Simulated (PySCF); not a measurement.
# C7H13ClOSi (SMILES C[SiH2]/C=C(/Cl)C(=O)C(C)C): what the fields show

Input

```
{"job": {"kind": "nmr", "xc": "PBE0", "basis": "pcSseg-1"}, "charge": 0, "multiplicity": 1}
C      2.473924     1.721731    -0.732592
Si     2.589875     0.542125     0.752789
C      1.944272    -1.188370     0.313623
C      0.644831    -1.442747     0.194070
Cl     0.040962    -3.029035    -0.201843
C     -0.324853    -0.360904     0.418296
O      0.103866     0.745859     0.684077
C     -1.801131    -0.640413     0.268362
C     -2.128309    -0.525801    -1.227118
C     -2.623754     0.351119     1.084926
H      2.945902     1.286756    -1.609416
H      1.449949     1.969885    -0.985661
H      2.994761     2.645768    -0.504406
H      4.038075     0.269881     0.920966
H      2.119984     1.023727     2.047282
H      2.653119    -1.986679     0.160295
H     -2.011627    -1.660993     0.598759
H     -1.562109    -1.250826    -1.806704
H     -3.188571    -0.707454    -1.384589
H     -1.888982     0.473138    -1.585502
H     -2.376693     1.369721     0.797209
H     -3.684916     0.184566     0.918538
H     -2.413329     0.235930     2.145634
```

Command:

```sh
OMP_NUM_THREADS=1 python probes_run.py task.json out
```

Geometry: GFN2-xTB.

Computed with PySCF, PBE0/pcSseg-1, SCF density, gas phase, non-relativistic.

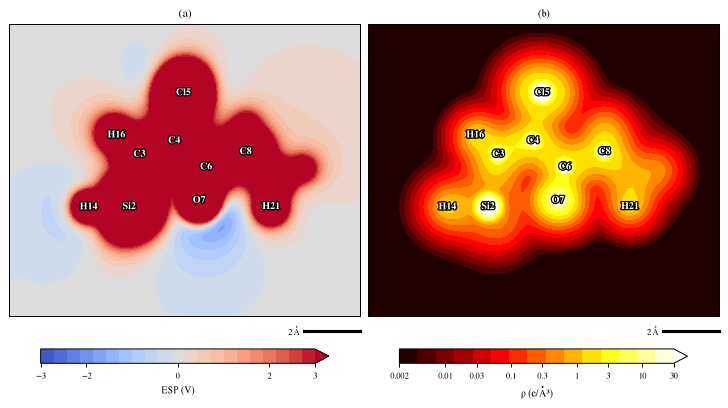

Figure 1. (a) electrostatic potential; (b) electron density on the plane of atoms Si2, C3 and C4.

Question: Interpret the plot.

Answer: The plane passes through Si, C, Cl, O and H nuclei.
C–O (1.22 Å): the density is about 3.2 e/Å³ at the midpoint.
C–C (1.33 Å): ρ is about 2.3 e/Å³ halfway.
C–Cl (1.74 Å): ρ is about 1.4 e/Å³ halfway.
C–Si (1.90 Å): ρ is about 0.9 e/Å³ halfway.
C–H (1.08 Å): the density is about 2 e/Å³ at the midpoint.
In this plane, outside the dense part of the molecule, the potential is most negative (−1.6 V) near O7.

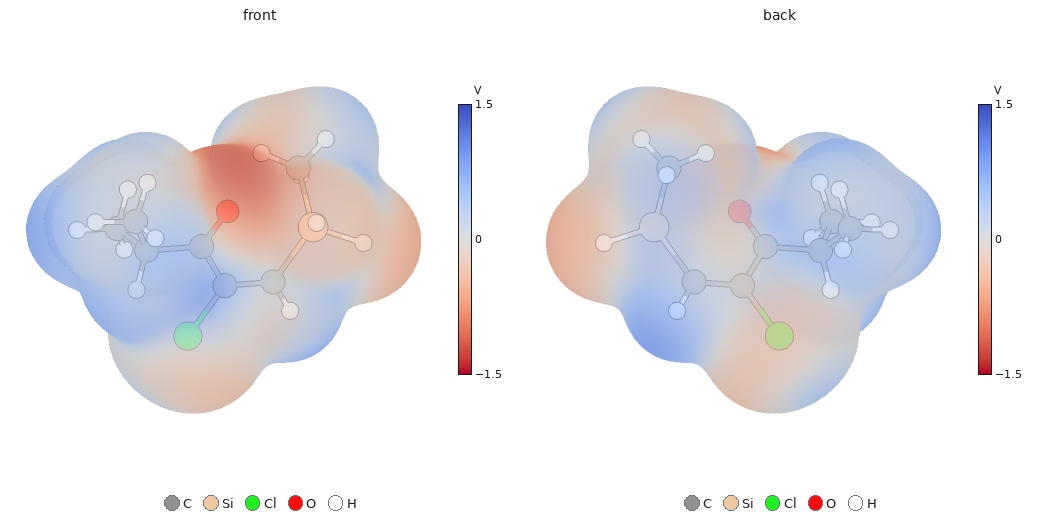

Figure 2. The electrostatic potential painted on the density surface at 0.001 e/bohr³, seen from the front and from behind; the colour scale runs from red (negative) to blue (positive).

Question: Which sites attract a positive test charge, and which a negative one?

Answer: A positive charge is drawn to the negative regions and a negative charge to the positive ones. The most negative region (about −1.1 V) lies over O7, the most positive (about +0.8 V) over C6 and H16. Cl5 shows a σ-hole: about +0.4 V at the tip opposite its bond, against about −0.1 V on its flanks. O7 is a likely acceptor of a hydrogen bond.

Question: What dipole moment does the calculation give?

Answer: Its dipole moment is 1.80 D.

Cost: the PBE0/pcSseg-1 NMR shielding run behind this (23 atoms in its input) took 2.5 min of wall time on one thread of Arm Neoverse N1, with a peak memory of 1.1 GiB. The host was shared with other jobs, which can slow a run.
